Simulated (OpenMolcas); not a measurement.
# triplet AlH: a chain of runs

We compute a single-point energy (UHF/6-311G), then a single-point energy (CASSCF(2,2)/6-311G), then a single-point energy (CASPT2(2,2)/6-311G), then the energy (SC-NEVPT2(2,2)/6-311G), then the energy (MRCI(2,2)/6-311G) of triplet AlH. 

The results are computed with OpenMolcas 26.06.

### Step 1. The system as given

AlH has 2 atoms, charge 0, and is taken as a triplet. As SMILES of the parent species, `[AlH]`. Geometry: a GFN2-xTB relaxation, a rough one for these elements and not checked as a minimum. That shape belongs to the parent species and isn't relaxed for this state.

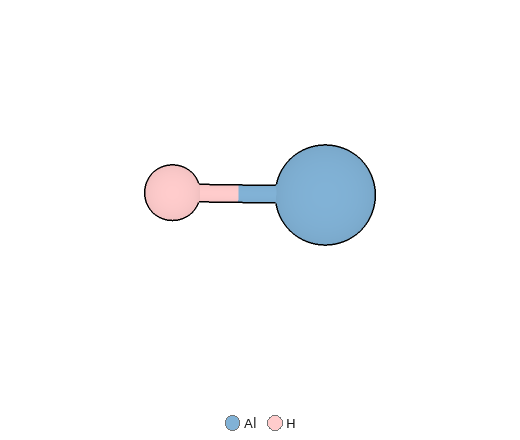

Viewed from a chosen angle; aluminium light blue, hydrogen pink.

### Step 2. The energy at UHF/6-311G (run 1)

step1.input reads:

```
&GATEWAY
  BasLib=$CurrDir
  BasisSet
  Al.6-311G....
  Al1 0.000000 0.000000 0.000000 angstrom
  End of Basis
  BasisSet
  H.6-311G....
  H2 0.000000 0.000000 1.613470 angstrom
  End of Basis

&SEWARD

&SCF
  UHF
  Spin=3
  Scramble=0.25
  PrOrbitals=1 1
```

The basis set 6-311G is read from a file made from the Basis Set Exchange's data (not shown).

Run with:

```sh
$ export MOLCAS_MEM=1860
$ pymolcas step1.input > step1.log
```

The program printed:

```text
--- Start Module: gateway ---
[...]
--- Stop Module: gateway /rc=_RC_ALL_IS_WELL_ ---
--- Start Module: seward ---
[...]
      Basis functions           24
--- Stop Module: seward /rc=_RC_ALL_IS_WELL_ ---
--- Start Module: scf ---
[...]
       Convergence after  17 Iterations
[...]
::    Total SCF energy                               -242.4024926852
[...]
      Total spin, S                                     1.0014995606
[...]
      Total electronic charge=   14.000000
      Total            charge=   -0.000000
[...]
      Dipole Moment (debye):
      Origin of the operator (angstrom)=    0.0000    0.0000    0.0581
                   X=  3.2610E-07               Y=  2.8889E-06               Z= -1.1509E+00           Total=  1.1509E+00
      Quadrupole Moment (debye*angstrom):
[...]
--- Stop Module: scf /rc=_RC_ALL_IS_WELL_ ---
[...]
```

Run time: 1.9 s. Hardware: 1 thread of Intel Xeon Platinum 8488C (Sapphire Rapids), shared host; peak memory 0.37 GiB.

### Step 3. A single-point energy at CASSCF(2,2)/6-311G (run 2)

step2.inp reads:

```
>>> EXPORT MOLCAS_PRINT=2

&GATEWAY
 BasLib
 $CurrDir
 BasisSet
 Al.6-311G....
 Al1 0.000000 0.000000 0.000000 angstrom
 End of Basis
 BasisSet
 H.6-311G....
 H2 0.000000 0.000000 1.613470 angstrom
 End of Basis

&SEWARD

&RASSCF
 FileOrb
 $CurrDir/step1.UnaOrb
 Spin
 3
 Nactel
 2 0 0
 Inactive
 6
 Ras2
 2
 OrbListing
 Nothing
 OrbAppear
 Compact
```

The basis set 6-311G is read from a file made from the Basis Set Exchange's data (not shown).

Run with:

```sh
$ export MOLCAS_MEM=1860
$ pymolcas step2.inp > step2.log
```

The program printed:

```text
--- Start Module: gateway ---
[...]
--- Stop Module: gateway /rc=_RC_ALL_IS_WELL_ ---
--- Start Module: seward ---
[...]
      Basis functions           24
--- Stop Module: seward /rc=_RC_ALL_IS_WELL_ ---
--- Start Module: rasscf ---
[...]
      Number of active orbitals                  2
[...]
      Spin quantum number                      1.0
[...]
      Active orbitals                            2
[...]
      Number of CSFs                             1
[...]
      Number of root(s) required                 1
[...]
      Convergence after  8 iterations
[...]
      printout of CI-coefficients larger than  0.05 for root  1
      energy=    -242.401723
      conf/sym  11     Coeff  Weight
             1  uu   1.00000 1.00000
      Natural orbitals and occupation numbers for root  1
      sym 1:   1.000000   1.000000
      ************************************************************************************************************************
      *                                                    Final results                                                     *
[...]
::    RASSCF root number  1 Total energy:   -242.40172282
[...]
      Total electronic charge=   14.000000
      Total            charge=   -0.000000
[...]
      Dipole Moment (debye):
      Origin of the operator (angstrom)=    0.0000    0.0000    0.0581
                   X= -7.2943E-08               Y=  2.4419E-07               Z= -1.1856E+00           Total=  1.1856E+00
      Quadrupole Moment (debye*angstrom):
[...]
--- Stop Module: rasscf /rc=_RC_ALL_IS_WELL_ ---
[...]
```

Wall time 1.9 s (1 thread of Intel Xeon Platinum 8488C (Sapphire Rapids), shared host); peak memory 0.37 GiB.

### Step 4. A single-point energy at CASPT2(2,2)/6-311G (run 3)

step3.input reads:

```
* AlH CASPT2
>>> EXPORT MOLCAS_PRINT=2
&GATEWAY
BasLib=$CurrDir
BasisSet
Al.6-311G....
Al1 0.000000 0.000000 0.000000 angstrom
End of Basis
BasisSet
H.6-311G....
H2 0.000000 0.000000 1.613470 angstrom
End of Basis
&SEWARD
&RASSCF
FileOrb=$CurrDir/step2.RasOrb
Spin=3
Nactel=2 0 0
Inactive=6
Ras2=2
OrbListing=Nothing
OrbAppear=Compact
&CASPT2
Imaginary=0.1
Frozen=5
```

The basis set 6-311G is read from a file made from the Basis Set Exchange's data (not shown).

Run with:

```sh
$ export MOLCAS_MEM=1860
$ pymolcas step3.input > step3.log
```

The program printed:

```text
--- Start Module: gateway ---
[...]
--- Stop Module: gateway /rc=_RC_ALL_IS_WELL_ ---
[...]
      Basis functions           24
[...]
--- Start Module: rasscf ---
[...]
      Number of active orbitals                  2
[...]
      Spin quantum number                      1.0
[...]
      Active orbitals                            2
[...]
      Number of CSFs                             1
[...]
      Number of root(s) required                 1
[...]
      Convergence after  4 iterations
[...]
      printout of CI-coefficients larger than  0.05 for root  1
      energy=    -242.401723
      conf/sym  11     Coeff  Weight
             1  uu   1.00000 1.00000
      Natural orbitals and occupation numbers for root  1
      sym 1:   1.000000   1.000000
      ************************************************************************************************************************
      *                                                    Final results                                                     *
[...]
::    RASSCF root number  1 Total energy:   -242.40172282
[...]
      Total electronic charge=   14.000000
      Total            charge=   -0.000000
[...]
      Dipole Moment (debye):
      Origin of the operator (angstrom)=    0.0000    0.0000    0.0581
                   X= -1.4715E-09               Y=  1.0779E-07               Z= -1.1857E+00           Total=  1.1857E+00
      Quadrupole Moment (debye*angstrom):
[...]
--- Stop Module: rasscf /rc=_RC_ALL_IS_WELL_ ---
--- Start Module: caspt2 ---
[...]
 ###    WARNING: User changed nr of frozen orbitals.                         ###
 ###############################################################################
[...]
      E2 (Variational):          -0.0191895265
      Total energy:            -242.4209123494
[...]
      Reference weight:           0.98843
[...]
::    CASPT2 Root  1     Total energy:   -242.42091235
[...]
--- Stop Module: caspt2 /rc=_RC_ALL_IS_WELL_ ---
[...]
```

Wall time 1.9 s (1 thread of Intel Xeon Platinum 8488C (Sapphire Rapids), shared host); peak memory 0.37 GiB.

### Step 5. The energy at SC-NEVPT2(2,2)/6-311G (run 4)

step4.input reads:

```
* AlH NEVPT2
>>> EXPORT MOLCAS_PRINT=2
&gateway
baslib=$CurrDir
basisset
Al.6-311G....
Al1 0.000000 0.000000 0.000000 angstrom
End of Basis
basisset
H.6-311G....
H2 0.000000 0.000000 1.613470 angstrom
End of Basis
&seward
&rasscf
fileorb=$CurrDir/step2.RasOrb
spin=3
nactel=2 0 0
inactive=6
ras2=2
orblisting=Nothing
orbappear=Compact
&caspt2
sc-nevpt2
frozen=5
```

The basis set 6-311G is read from a file made from the Basis Set Exchange's data (not shown).

Run with:

```sh
$ export MOLCAS_MEM=1860
$ pymolcas step4.input > step4.log
```

The program printed:

```text
--- Start Module: gateway ---

                                              &GATEWAY

                       available to each process: 1.9 GB of memory, 1 thread

 Basis Set     1 Label: AL.6-311G....
 Basis set is read from library:.
 basistype.tbl is not found

 Basis Set     2 Label: H.6-311G....
 Basis set is read from library:.
 basistype.tbl is not found

++    Symmetry information:
      ---------------------

                    Character Table for C1

                             E
                    a        1  x, y, xy, Rz, z, xz, Ry, yz, Rx, I
--

++    Basis set information:
      ----------------------

      Basis set label: AL.6-311G.........

[... 151 lines left out ...]
                                         RASSCF iterations: Energy and convergence statistics
[... 19 lines left out ...]
      printout of CI-coefficients larger than  0.05 for root  1
[... 4 lines left out ...]
      Natural orbitals and occupation numbers for root  1
[... 10 lines left out ...]
      RASSCF energy for state  1                   -242.40172282
[... 13 lines left out ...]
      Von Neumann Entropy (Root   1) =  1.00000
[... 57 lines left out ...]
      Spin density orbitals for root   1 are written to the SPDORB.1 file
[... 74 lines left out ...]
 Compute H0 matrices for state    1
[... 4 lines left out ...]
********************************************************************************
  NEVPT2 EQUATION SOLUTION
--------------------------------------------------------------------------------
 ###############################################################################
 ###    Location: AixRd                                                      ###
 ###    File: LUCIEX                                                         ###
 ###    Premature abort while reading buffer from disk                       ###
 ###    End of file reached                                                  ###
 ###############################################################################

--- Stop Module: caspt2 /rc=-6 ---

.########################.
.# Non-zero return code #.
.########################.

    Timing: Wall=1.63 User=1.24 System=0.29
```

Run time: 1.8 s. Hardware: 1 thread of Intel Xeon Platinum 8488C (Sapphire Rapids), shared host; peak memory 0.37 GiB.

The job broke off with an error.

### Step 6. A single-point energy at MRCI(2,2)/6-311G (run 5)

step5.input reads:

```
&GATEWAY
  BasLib
  $CurrDir
  BasisSet
  Al.6-311G....
  Al1 0.000000 0.000000 0.000000 angstrom
  End of Basis
  BasisSet
  H.6-311G....
  H2 0.000000 0.000000 1.613470 angstrom
  End of Basis

&SEWARD

&RASSCF
  FileOrb
  $CurrDir/step2.RasOrb
  Spin
  3
  Nactel
  2 0 0
  Inactive
  6
  Ras2
  2
  OrbListing
  Nothing
  OrbAppear
  Compact

&MOTRA
  LumOrb
  Frozen
  5

&GUGA
  Electrons
  4
  Spin
  3
  Inactive
  1
  Active
  2
  CIAll
  1

&MRCI
  SDCI
```

The basis set 6-311G is read from a file made from the Basis Set Exchange's data (not shown).

Run with:

```sh
$ export MOLCAS_MEM=1860
$ pymolcas step5.input > step5.log
```

The program printed:

```text
--- Start Module: gateway ---
[...]
--- Stop Module: gateway /rc=_RC_ALL_IS_WELL_ ---
[...]
      Basis functions           24
[...]
      Number of active orbitals                  2
[...]
      Spin quantum number                      1.0
[...]
      Active orbitals                            2
[...]
      Number of CSFs                             1
[...]
      Number of root(s) required                 1
[...]
      Convergence after  4 iterations
[...]
      printout of CI-coefficients larger than  0.05 for root  1
      energy=    -242.401723
      conf/sym  11     Coeff  Weight
             1  uu   1.00000 1.00000
      Natural orbitals and occupation numbers for root  1
      sym 1:   1.000000   1.000000
      ************************************************************************************************************************
      *                                                    Final results                                                     *
[...]
::    RASSCF root number  1 Total energy:   -242.40172282
[...]
      Dipole Moment (debye):
      Origin of the operator (angstrom)=    0.0000    0.0000    0.0581
                   X= -1.4715E-09               Y=  1.0779E-07               Z= -1.1857E+00           Total=  1.1857E+00
      Quadrupole Moment (debye*angstrom):
[...]
      *** WARNING: Default frozen orbitals is overwritten by user input.
      *** Default values:   2
[...]
--- Start Module: guga ---
[...]
--- Stop Module: guga /rc=_RC_ALL_IS_WELL_ ---
--- Start Module: mrci ---
[...]
       (But an ACPF correction will be computed)
       USE THE DEFAULT ACPF G-VALUE GFAC=  0.50000000000000000
[...]
                      CI ENERGY:  -242.43229813
[...]
                ACPF CORRECTION:    -0.00064224
[...]
      Total electronic charge=   14.000000
      Total            charge=    0.000000
[...]
     ACPF CORRECTION:     -0.00064224
[...]
  CI State   1     Total energy:   -242.43229813     QDav:     -0.00131204     QACPF:     -0.00064224
[...]
--- Stop Module: mrci /rc=_RC_ALL_IS_WELL_ ---
[...]
```

It took 2 s on 1 thread of Intel Xeon Platinum 8488C (Sapphire Rapids), shared host; peak memory 0.37 GiB.

### Step 7. What came out

| quantity | value |
| --- | --- |
| run 1, UHF/6-311G: total energy | -242.40249 Eh |
| run 1, UHF/6-311G: dipole moment | 1.15 D |
| run 1, UHF/6-311G: HOMO energy (highest over α and β) | -6.35 eV |
| run 1, UHF/6-311G: LUMO energy (lowest over α and β) | -0.03 eV |
| run 1, UHF/6-311G: ⟨S²⟩ | 2.005 |
| run 2, CASSCF(2,2)/6-311G: total energy | -242.40172 Eh |
| run 2, CASSCF(2,2)/6-311G: dipole moment (CASSCF density) | 1.19 D |
| run 3, CASPT2(2,2)/6-311G: total energy | -242.42091 Eh |
| run 3, CASPT2(2,2)/6-311G: dipole moment (CASSCF density) | 1.19 D |
| run 5, MRCI(2,2)/6-311G: total energy | -242.43230 Eh |
| run 5, MRCI(2,2)/6-311G: dipole moment (CASSCF density) | 1.19 D |
| run 4, SC-NEVPT2(2,2)/6-311G | no result (crashed) |

1 of the 5 runs did not end normally.
